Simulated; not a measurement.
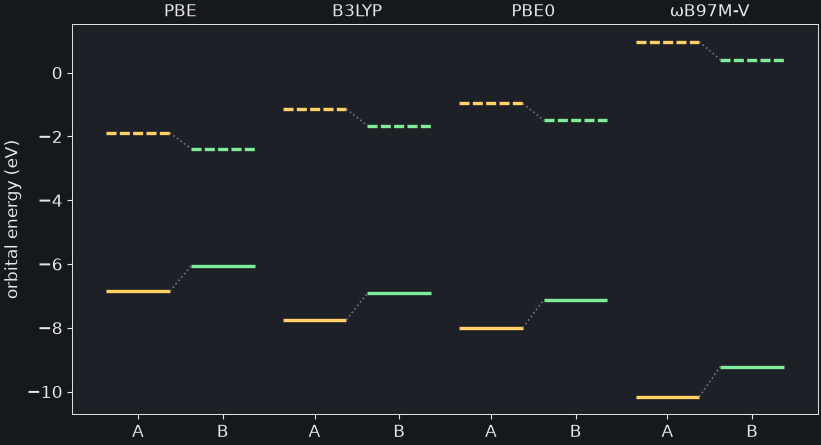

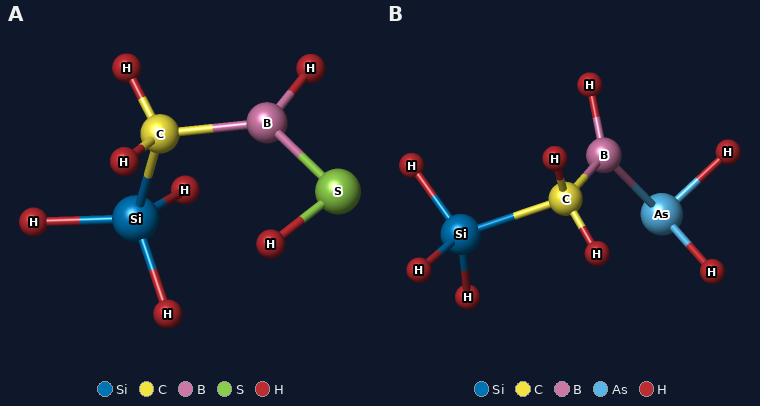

One change: A, CH₇BSSi (SMILES [SiH3]CBS), becomes B, CH₈AsBSi (SMILES [SiH3]CB[AsH2]). SH on B is replaced by AsH₂. HOMO (solid) and LUMO (dashed) computed in def2-TZVPP at PBE0-D4/def2-TZVP geometries, both minima by their frequencies, gas phase. Empty levels above zero depend strongly on the basis.

What does the change do to HOMO and LUMO?

Answer. PBE: the HOMO rises by 0.78 eV, the LUMO falls by 0.50 eV, and the separation goes from 4.96 to 3.68 eV. B3LYP: the HOMO rises by 0.84 eV, the LUMO falls by 0.53 eV, and the separation goes from 6.61 to 5.25 eV. PBE0: the HOMO rises by 0.88 eV, the LUMO falls by 0.53 eV, and the separation goes from 7.03 to 5.62 eV. ωB97M-V: the HOMO rises by 0.95 eV, the LUMO falls by 0.56 eV, and the separation goes from 11.13 to 9.62 eV.

Do the functionals agree on the effect?

Answer. They agree on the direction for both levels; the HOMO shift lies between 0.78 and 0.95 eV and the LUMO shift between −0.56 and −0.50 eV, while the separations themselves differ by up to 6.2 eV between functionals.

Caveats: one conformer of each flexible molecule.
